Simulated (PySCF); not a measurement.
# Ways to converge the SCF of HF⁻, part 2 of 2

PySCF 2.14.0; each run moves one setting of the base script, with the edits that it forces. The steps go on from the part before.

## Step 5: Level shift 1 hartree

Edit 3 changes level shift: none → 1 hartree.

Input file input.py:

```python
from pyscf import gto, scf, tdscf

mol = gto.M(
    atom='H 0 0 0; F 0 0 0.931',
    basis='cc-pvtz-dk',
    charge=-1,
    spin=1,
    verbose=4,
)
mf = scf.UHF(mol)
mf = mf.sfx2c1e()
mf.level_shift = 1.0
mf.kernel()
td = tdscf.TDA(mf)
td.nstates = 6
td.kernel()
td.analyze()
mf.dip_moment()
print('orbital energies (hartree):', [e[max(0, n-3):n+3].round(4) for e, n in zip(mf.mo_energy, mol.nelec)])
```

On the command line:

```console
> OMP_NUM_THREADS=1 python input.py
```

The program printed:

```text
[... 24 set-up lines left out, the same as in an earlier log ...]
level_shift factor = 1.0
[... 15 set-up lines left out, the same as in an earlier log ...]
init E= -99.9336148770628
[... the frontier-level lines of each cycle are left out ...]

cycle= 1 E= -99.9255871937777  delta_E= 0.00803  |g|= 0.406  |ddm|= 1.71
cycle= 2 E= -99.9857329313316  delta_E= -0.0601  |g|= 0.143  |ddm|= 0.357
cycle= 3 E= -99.9968114534386  delta_E= -0.0111  |g|= 0.0805  |ddm|= 0.217
cycle= 4 E= -100.00314515079  delta_E= -0.00633  |g|= 0.0534  |ddm|= 0.206
cycle= 5 E= -100.006918785027  delta_E= -0.00377  |g|= 0.0354  |ddm|= 0.191
cycle= 6 E= -100.008859823777  delta_E= -0.00194  |g|= 0.0232  |ddm|= 0.156
cycle= 7 E= -100.0096950988  delta_E= -0.000835  |g|= 0.0153  |ddm|= 0.11
cycle= 8 E= -100.010017119108  delta_E= -0.000322  |g|= 0.00972  |ddm|= 0.0693
cycle= 9 E= -100.010143332138  delta_E= -0.000126  |g|= 0.00589  |ddm|= 0.0443
cycle= 10 E= -100.010189674876  delta_E= -4.63e-05  |g|= 0.00348  |ddm|= 0.0268
cycle= 11 E= -100.010206151551  delta_E= -1.65e-05  |g|= 0.00205  |ddm|= 0.016
cycle= 12 E= -100.010211774638  delta_E= -5.62e-06  |g|= 0.00119  |ddm|= 0.00946
cycle= 13 E= -100.010213640385  delta_E= -1.87e-06  |g|= 0.000696  |ddm|= 0.00556
cycle= 14 E= -100.010214269498  delta_E= -6.29e-07  |g|= 0.000404  |ddm|= 0.00326
cycle= 15 E= -100.010214482942  delta_E= -2.13e-07  |g|= 0.000235  |ddm|= 0.00192
cycle= 16 E= -100.010214553972  delta_E= -7.1e-08  |g|= 0.000137  |ddm|= 0.0011
cycle= 17 E= -100.010214577847  delta_E= -2.39e-08  |g|= 7.93e-05  |ddm|= 0.000636
cycle= 18 E= -100.010214585949  delta_E= -8.1e-09  |g|= 4.66e-05  |ddm|= 0.000368
cycle= 19 E= -100.010214588756  delta_E= -2.81e-09  |g|= 2.73e-05  |ddm|= 0.000217
cycle= 20 E= -100.010214589718  delta_E= -9.61e-10  |g|= 1.6e-05  |ddm|= 0.000127
Extra cycle  E= -100.010214590113  delta_E= -3.96e-10  |g|= 7.88e-06  |ddm|= 0.000103
converged SCF energy = -100.010214590113  <S^2> = 0.75074307  2S+1 = 2.0007429

******** <class 'pyscf.tdscf.uhf.TDA'> for <class 'pyscf.x2c.sfx2c1e.sfX2C1eUHF'> ********
nstates = 6
deg_eia_thresh = 1.000e-03
wfnsym = None
conv_tol = 1e-05
eigh lindep = 1e-12
eigh level_shift = 0
eigh max_cycle = 100

Excitation energies (eV)
[10.7463103  11.73919452 11.73919452 14.63575901 18.81348112 18.90725266]

** Excitation energies and oscillator strengths **
Excited State   1:     10.74631 eV    115.37 nm  f=0.0105
       6a ->    7a      0.99459
Excited State   2:     11.73919 eV    105.62 nm  f=0.0159
       5b ->    6b      0.96822
       5b ->    7b      0.21595
Excited State   3:     11.73919 eV    105.62 nm  f=0.0159
       4b ->    6b      0.96822
       4b ->    7b      0.21595
Excited State   4:     14.63576 eV     84.71 nm  f=0.0735
       3a ->    7a      0.13674
       3b ->    6b     -0.95246
       3b ->    7b     -0.22481
Excited State   5:     18.81348 eV     65.90 nm  f=0.1619
       3a ->    8a      0.11471
       6a ->    8a      0.98288
Excited State   6:     18.90725 eV     65.57 nm  f=0.2351
       6a ->    9a      0.97526
       6a ->   10a      0.13882
       6a ->   12a     -0.11688

** Transition electric dipole moments (AU) **
state          X           Y           Z        Dip. S.      Osc.
  1         0.0000      0.0000      0.1996      0.0398      0.0105
  2         0.2350      0.0141      0.0000      0.0554      0.0159
  3        -0.0141      0.2350     -0.0000      0.0554      0.0159
  4         0.0000     -0.0000     -0.4529      0.2051      0.0735
  5         0.0000      0.0000      0.5927      0.3514      0.1619
  6        -0.0847      0.7073     -0.0000      0.5075      0.2351

** Transition velocity dipole moments (imaginary part, AU) **
state          X           Y           Z        Dip. S.      Osc.
  1        -0.0000     -0.0000      0.2587      0.0669      0.1129
  2         0.1645      0.0098      0.0000      0.0272      0.0420
  3        -0.0098      0.1645     -0.0000      0.0272      0.0420
  4        -0.0000     -0.0000     -0.2607      0.0680      0.0842
  5        -0.0000     -0.0000      0.0594      0.0035      0.0034
  6         0.0134     -0.1119     -0.0000      0.0127      0.0122

** Transition magnetic dipole moments (imaginary part, AU) **
state          X           Y           Z
  1         0.0000      0.0000      0.0000
  2        -0.0044      0.0738      0.0000
  3        -0.0738     -0.0044      0.0000
  4         0.0000      0.0000      0.0000
  5        -0.0000     -0.0000     -0.0000
  6        -0.4412     -0.0529      0.0000
Dipole moment(X, Y, Z, Debye): -0.00000, -0.00000, -1.39467
orbital energies (hartree): [array([-0.3259, -0.3259,  0.1257,  0.8413,  1.0592,  1.152 ]), array([-0.4271, -0.3177, -0.3177,  0.4486,  0.903 ,  1.0809])]
```

It took 1.6 s on 1 thread of Arm Neoverse V2, shared host.

Result: E(SCF) = -100.010215 Eh (no change), 20 cycles, ⟨S²⟩ = 0.751, excitations 10.75, 11.74, 11.74, 14.64, 18.81 eV.

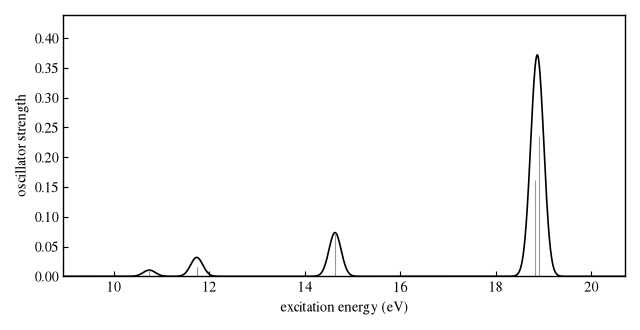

The absorption lines that the run found. Lines are broadened to a width of 0.30 eV (Gaussian).

## Step 6: Initial guess chk

Edit 4 changes initial guess: minao → chk.

Input file input.py:

```python
from pyscf import gto, scf, tdscf

mol = gto.M(
    atom='H 0 0 0; F 0 0 0.931',
    basis='cc-pvtz-dk',
    charge=-1,
    spin=1,
    verbose=4,
)
mf = scf.UHF(mol)
mf = mf.sfx2c1e()
mf.init_guess = 'chk'
mf.kernel()
td = tdscf.TDA(mf)
td.nstates = 6
td.kernel()
td.analyze()
mf.dip_moment()
print('orbital energies (hartree):', [e[max(0, n-3):n+3].round(4) for e, n in zip(mf.mo_energy, mol.nelec)])
```

On the command line:

```console
> OMP_NUM_THREADS=1 python input.py
```

The program printed:

```text
[... 22 set-up lines left out, the same as in an earlier log ...]
initial guess = chk
[... 18 set-up lines left out, the same as in an earlier log ...]
init E= -99.9336148770628
[... the frontier-level lines of each cycle are left out ...]

cycle= 1 E= -99.9720974320335  delta_E= -0.0385  |g|= 0.331  |ddm|= 2.17
cycle= 2 E= -99.9975885946403  delta_E= -0.0255  |g|= 0.224  |ddm|= 0.438
cycle= 3 E= -100.009757555181  delta_E= -0.0122  |g|= 0.0176  |ddm|= 0.106
cycle= 4 E= -100.010153221763  delta_E= -0.000396  |g|= 0.00567  |ddm|= 0.0998
cycle= 5 E= -100.010208126604  delta_E= -5.49e-05  |g|= 0.00182  |ddm|= 0.0398
cycle= 6 E= -100.010214383933  delta_E= -6.26e-06  |g|= 0.000452  |ddm|= 0.0152
cycle= 7 E= -100.010214578394  delta_E= -1.94e-07  |g|= 9.67e-05  |ddm|= 0.00225
cycle= 8 E= -100.01021458907  delta_E= -1.07e-08  |g|= 3.05e-05  |ddm|= 0.000229
cycle= 9 E= -100.010214590153  delta_E= -1.08e-09  |g|= 7.06e-06  |ddm|= 7e-05
cycle= 10 E= -100.010214590207  delta_E= -5.43e-11  |g|= 1.93e-06  |ddm|= 1.77e-05
Extra cycle  E= -100.01021459021  delta_E= -3.08e-12  |g|= 1.15e-06  |ddm|= 2.52e-06
converged SCF energy = -100.01021459021  <S^2> = 0.75074298  2S+1 = 2.0007428

******** <class 'pyscf.tdscf.uhf.TDA'> for <class 'pyscf.x2c.sfx2c1e.sfX2C1eUHF'> ********
nstates = 6
deg_eia_thresh = 1.000e-03
wfnsym = None
conv_tol = 1e-05
eigh lindep = 1e-12
eigh level_shift = 0
eigh max_cycle = 100

Excitation energies (eV)
[10.74631067 11.73924641 11.73924641 14.63584792 18.81346863 18.90718375]

** Excitation energies and oscillator strengths **
Excited State   1:     10.74631 eV    115.37 nm  f=0.0105
       6a ->    7a      0.99459
Excited State   2:     11.73925 eV    105.62 nm  f=0.0159
       5b ->    6b      0.96822
       5b ->    7b      0.21595
Excited State   3:     11.73925 eV    105.62 nm  f=0.0159
       4b ->    6b      0.96822
       4b ->    7b      0.21595
Excited State   4:     14.63585 eV     84.71 nm  f=0.0735
       3a ->    7a      0.13674
       3b ->    6b     -0.95245
       3b ->    7b     -0.22482
Excited State   5:     18.81347 eV     65.90 nm  f=0.1619
       3a ->    8a      0.11471
       6a ->    8a      0.98288
Excited State   6:     18.90718 eV     65.58 nm  f=0.2351
       6a ->    9a     -0.97523
       6a ->   10a     -0.13902
       6a ->   12a      0.11686

** Transition electric dipole moments (AU) **
state          X           Y           Z        Dip. S.      Osc.
  1         0.0000      0.0000      0.1996      0.0398      0.0105
  2         0.2350      0.0140      0.0000      0.0554      0.0159
  3        -0.0140      0.2350     -0.0000      0.0554      0.0159
  4         0.0000     -0.0000     -0.4529      0.2051      0.0735
  5         0.0000      0.0000      0.5927      0.3513      0.1619
  6         0.0845     -0.7074      0.0000      0.5075      0.2351

** Transition velocity dipole moments (imaginary part, AU) **
state          X           Y           Z        Dip. S.      Osc.
  1        -0.0000     -0.0000      0.2586      0.0669      0.1129
  2         0.1645      0.0098      0.0000      0.0272      0.0420
  3        -0.0098      0.1645     -0.0000      0.0272      0.0420
  4        -0.0000     -0.0000     -0.2607      0.0680      0.0842
  5        -0.0000     -0.0000      0.0594      0.0035      0.0034
  6        -0.0134      0.1119      0.0000      0.0127      0.0122

** Transition magnetic dipole moments (imaginary part, AU) **
state          X           Y           Z
  1         0.0000      0.0000      0.0000
  2        -0.0044      0.0738      0.0000
  3        -0.0738     -0.0044      0.0000
  4         0.0000      0.0000      0.0000
  5        -0.0000     -0.0000     -0.0000
  6         0.4412      0.0527     -0.0000
Dipole moment(X, Y, Z, Debye): -0.00000, -0.00000, -1.39465
orbital energies (hartree): [array([-0.3259, -0.3259,  0.1257,  0.8413,  1.0592,  1.152 ]), array([-0.4271, -0.3177, -0.3177,  0.4486,  0.903 ,  1.0809])]
```

Run time: 1.6 s. Hardware: 1 thread of Arm Neoverse V2, shared host.

Outcome: E(SCF) = -100.010215 Eh (no change), 10 cycles, ⟨S²⟩ = 0.751, excitations 10.75, 11.74, 11.74, 14.64, 18.81 eV.

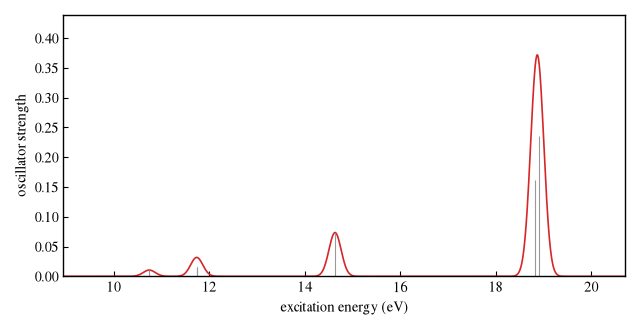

The absorption lines that the run found. Lines are broadened to a width of 0.30 eV (Gaussian).

## Step 7: All runs together

What follows sums up all 2 parts.

```csv
run,E(SCF) (hartree),from base (eV),cycles,"gap, α spin (eV)",after the SCF
base,-100.010215,0,10,19.47,lowest root found 10.75 eV
point-group symmetry on,-100.010215,0.0000,10,19.47,lowest root found 10.75 eV
initial guess random,-100.010215,0.0000,10,19.47,lowest root found 10.75 eV
level shift 1 hartree,-100.010215,0.0000,20,19.47,lowest root found 10.75 eV
initial guess chk,-100.010215,0.0000,10,19.47,lowest root found 10.75 eV
```

Wall time on 1 thread of Arm Neoverse V2, shared host, start-up included: base 1.6 s; point-group symmetry on 1.5 s; initial guess random 1.6 s; level shift 1 hartree 1.6 s; initial guess chk 1.6 s.

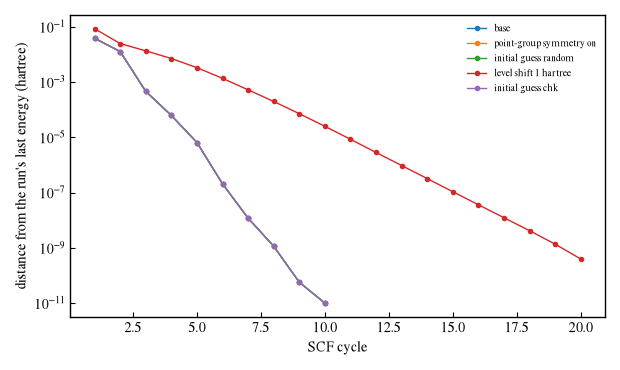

Convergence of the SCF energy, run by run.

**Reading.** The highest filled level of this anion is positive: the basis lacks diffuse functions or the electron is not bound, so these numbers hang on the basis. The SCF energy stays the same, to the digits that matter, with point-group symmetry on or initial guess random or level shift 1 hartree or initial guess chk. PySCF falls back to minao for a guess that it doesn't know or can't read, so that run repeats the base. The base needs 10 cycles and the run with level shift 1 hartree needs 20.
